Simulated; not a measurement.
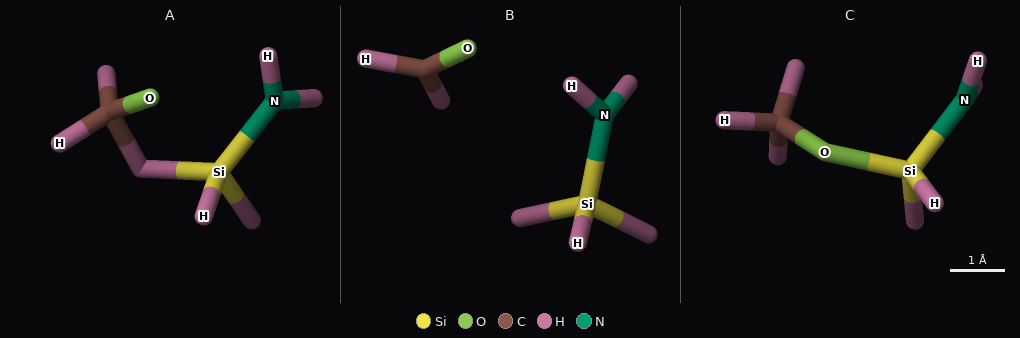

Three geometries of CH7NOSi: a saddle point and the two minima that it joins, in shuffled order. Style: stick. Shown face on. Sticks join atoms that are closer than about 1.2 times the sum of their covalent radii (a little more with hydrogen).

Stationary points at PBE0-D4/def2-TZVP, single-point energies with CCSD(T)/CBS, PBE-D4, PBE0-D4 (def2-TZVPP where no basis is named). The energies are electronic, without zero-point or thermal terms, and both ends are the minima reached downhill from the saddle, with any fragments still in contact. CCSD(T)/CBS stands for a frozen-core estimate: MP2 correlation extrapolated from def2-TZVPP and def2-QZVPP, CCSD(T) minus MP2 from the smaller set.

**Which frame is the transition state, what reaction does it lead through, and what barrier is to be expected?**

Frame A is the saddle point. Counted by bonded pieces, C holds CH₇NOSi and B holds CH₂O + SiH₅N. From C over the saddle to B, a bond forms: H–Si (2.94 → 1.61 → 1.50 Å). Bonds break: O–Si (1.65 → 2.19 → 3.98 Å), C–H (1.10 → 1.46 → 3.66 Å). The saddle has one imaginary mode, 581i cm⁻¹. With CCSD(T)/CBS the barrier is 3.25 eV from C and 1.14 eV from B, and B lies 2.12 eV above C.

```
      level  barrier from C (eV)  barrier from B (eV)  B less C (eV)
CCSD(T)/CBS                 3.25                 1.14           2.12
     PBE-D4                 2.80                 0.81           1.99
    PBE0-D4                 3.05                 0.91           2.15
```

Against CCSD(T)/CBS, PBE0-D4 comes closest on the barrier from C (−0.20 eV) and PBE-D4 misses most (−0.45 eV).

Wall time of the runs with 11 atoms in the input, where recorded: PBE-D4/def2-TZVPP (3 runs), 1.8 to 2 s each; PBE0-D4/def2-TZVPP (3 runs), 2.3 to 2.9 s each; PBE0-D4/def2-TZVP vibrational analysis (3 runs), 1.8 to 2 min each. They ran on 4 threads (processor not recorded). The times give a sense of scale, and aren't a controlled comparison. The program was a development build.
